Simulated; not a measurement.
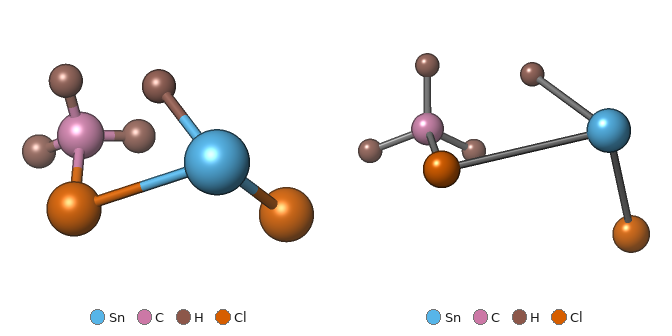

Figure made from data computed with an electronic-structure code.

The same structure drawn twice, from different directions.

Geometry: start.

### What is the molecular formula?

CH4Cl2Sn, 8 atoms: 1 carbon, 4 hydrogen, 2 chlorine and 1 tin.

### Count the bonded pairs by element.

3 C–H, 2 Cl–Sn, 1 Sn–H, 1 C–Cl. Sticks follow a distance rule.

Timing: the PBE0-D4/def2-SVP run behind this (8 atoms in its input) took 50 s of wall time on 4 threads of Arm Neoverse V1. The host was shared with other jobs. The program was a development build.
